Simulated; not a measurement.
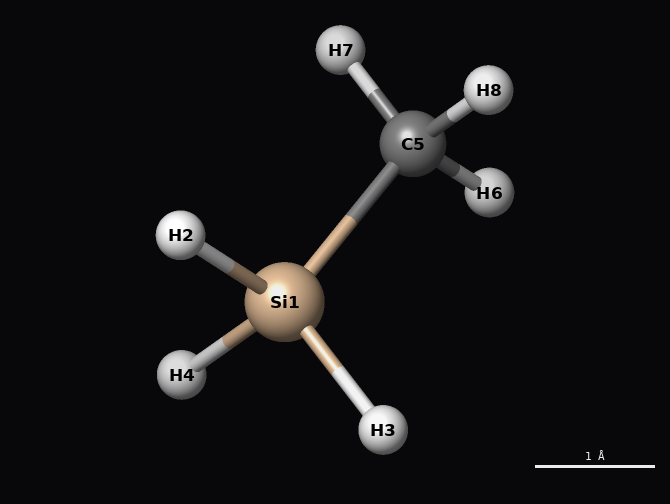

Orthographic view with a scale bar. Computed geometry: PBE0-D4/def2-TZVP optimisation.

Reconstruct the coordinates (Å) as seen: x to the right, y up, z towards the viewer, origin at the mean of the atomic positions.

```xyz
8
CH6Si
Si  -0.51  -0.63   0.35
H   -1.39  -0.07   1.41
H    0.32  -1.71   0.96
H   -1.38  -1.24  -0.69
C    0.57   0.70  -0.39
H    1.22   0.29  -1.17
H   -0.04   1.49  -0.84
H    1.21   1.16   0.37
```

A run of the PBE0-D4/def2-TZVP relaxation behind this (8 atoms in its input) took 4.1 s of wall time on 4 threads of Arm Neoverse N1. The host was shared, and the program was a development build.
